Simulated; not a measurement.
**SiHSF₃: geometry optimisation**

The task: find the minimum of SiHSF₃ nearest to the start.

Computed with an electronic-structure code. Level: RKS wB97X-V/def2-SVP.

## 1. Starting geometry

SMILES `F[Si](F)(F)S`, 6 atoms, charge 0, spin multiplicity 1.

Atoms are counted from 1 here; the program's logs count them from 0.

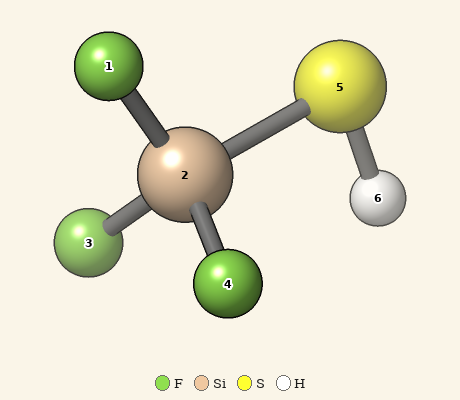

As it starts; fluorine green, silicon light orange, sulfur yellow, hydrogen white; atoms are numbered from 1 in the order of the file.

As a file:

```xyz
6
F3HSSi
F     0.47013   -1.01710    1.62956
Si    0.25457   -0.37504    0.16617
F    -0.34816   -1.51063   -0.81293
F     1.70086    0.01006   -0.44345
S    -1.02565    1.29139    0.37810
H    -1.00955    1.53734   -0.96364
```

## 2. Relaxation

input.yaml reads:

```yaml
crystal:
  periodic: [false, false, false]
  atoms:
    - { symbol: F, position_ang: [0.470133, -1.017105, 1.629559] }
    - { symbol: Si, position_ang: [0.254571, -0.375043, 0.166165] }
    - { symbol: F, position_ang: [-0.348157, -1.510634, -0.812931] }
    - { symbol: F, position_ang: [1.700861, 0.010058, -0.44345] }
    - { symbol: S, position_ang: [-1.025655, 1.291387, 0.378102] }
    - { symbol: H, position_ang: [-1.009553, 1.537336, -0.963644] }
basis:
  gaussian: { orbitals: def2-SVP }
hamiltonian:
  xc: { name: wB97X-V }
output:
  forces: true
relax:
  f_tol: 0.003
  max_steps: 120
```

Launch:

```console
$ dft run input.yaml --threads 1 --pin off --max-ram 2560MiB --backend cpu --events-out ev --progress --plain --runs-dir out
```

Log, cut to the lines that bear on the results:

```text
Warning: RAYON_NUM_THREADS=1 ignored (pool sized by the plan → 1); use --threads N
[...]
Functional definition: wB97X-V
[...]
      + integral(e_c_pw_opposite_spin*poly(b97_u_opposite, cos0, cos1)) + vv10(b, c)
805 factors; integrals over basis functions are off by at most 3.0e-4 eV
249 factors; integrals over basis functions are off by at most 5.5e-7 eV
[...]
mean field -26867.65456036 eV, -987.3680935430 hartree, gradient 1.1e-5 eV, S^2 0.000000; 0 other end points of the search recorded, 0 dependent functions left out
[...]
reference -26867.65455912 eV, -987.3680934974 hartree; 29, 29 occupied and 54, 54 virtual orbitals, 805 factors
relax step   1: F+E_penalty+E_count = -26867.65456036 eV  Δ(F+E_penalty+E_count) = +0.000e0 eV  max|allowed force component| = 5.240e-1 eV/Å  Δτ_max = 0.0000 Å  (26 SCF iters, accepted)
[...]
relax step   6: F+E_penalty+E_count = -26867.67439153 eV  Δ(F+E_penalty+E_count) = -1.150e-5 eV  max|allowed force component| = 4.193e-4 eV/Å  Δτ_max = 0.0052 Å  (25 SCF iters, accepted)
[...]
relax step   7: F+E_penalty+E_count = -26867.67439437 eV  Δ(F+E_penalty+E_count) = -2.843e-6 eV  max|allowed force component| = 2.074e-3 eV/Å  Δτ_max = 0.0042 Å  (25 SCF iters, accepted)
805 factors; integrals over basis functions are off by at most 3.0e-4 eV
249 factors; integrals over basis functions are off by at most 5.5e-7 eV
mean field -26867.67439437 eV, -987.3688224294 hartree, gradient 1.3e-5 eV, S^2 0.000000; 1 other end points of the search recorded, 0 dependent functions left out
[...]
reference -26867.67439313 eV, -987.3688223837 hartree; 29, 29 occupied and 54, 54 virtual orbitals, 805 factors
Total energy: -26867.67439313 eV, -987.3688223837 hartree
Atom 0 at     0.472190    -1.012654     1.616974 Å, force     0.000457    -0.000422    -0.000377 eV/Å
Atom 1 at     0.251815    -0.376192     0.167576 Å, force    -0.002074     0.002010     0.001722 eV/Å
Atom 2 at    -0.345422    -1.503634    -0.800240 Å, force     0.001480    -0.000425    -0.000397 eV/Å
Atom 3 at     1.680842     0.014075    -0.440720 Å, force     0.000250    -0.001350    -0.000934 eV/Å
Atom 4 at    -1.020481     1.273593     0.366483 Å, force    -0.000271    -0.000015    -0.000347 eV/Å
Atom 5 at    -0.996744     1.540810    -0.956272 Å, force     0.000158     0.000202     0.000333 eV/Å
Dipole moment:    -0.153502     0.248053    -0.192295 e Å
```

It took 73 s on 1 thread of Arm Neoverse V1, shared host; peak memory 0.23 GiB.

The steps of the relaxation:

| step | energy from step 1 (eV) | largest force component (eV/Å) |
| --- | --- | --- |
| 1 | 0.0000 | 0.5240 |
| 2 | -0.0151 | 0.2840 |
| 3 | -0.0194 | 0.0960 |
| 4 | -0.0198 | 0.0263 |
| 5 | -0.0198 | 0.0074 |
| 6 | -0.0198 | 0.0004 |
| 7 | -0.0198 | 0.0021 |

Bonds that changed most:

| bond | before (Å) | after (Å) | change (Å) |
| --- | --- | --- | --- |
| Si2–S5 | 2.112 | 2.093 | -0.019 |
| Si2–F4 | 1.616 | 1.601 | -0.015 |
| Si2–F3 | 1.616 | 1.601 | -0.015 |
| S5–H6 | 1.364 | 1.350 | -0.015 |
| F1–Si2 | 1.613 | 1.598 | -0.014 |

## 3. Results

| quantity | value |
| --- | --- |
| energy gained | 0.0198 eV |
| root mean square move | 0.016 Å |
| dipole moment | 1.68 D |

In words: Bond lengths: F1–Si2 1.598 Å, Si2–F3 1.601 Å, Si2–F4 1.601 Å, Si2–S5 2.093 Å, S5–H6 1.350 Å. Angles: F1–Si2–F3 108.6°, F1–Si2–F4 108.6°, F1–Si2–S5 108.2°, F3–Si2–F4 106.0°, F3–Si2–S5 112.7°, F4–Si2–S5 112.7°, Si2–S5–H6 93.0°. No frequencies were computed here.
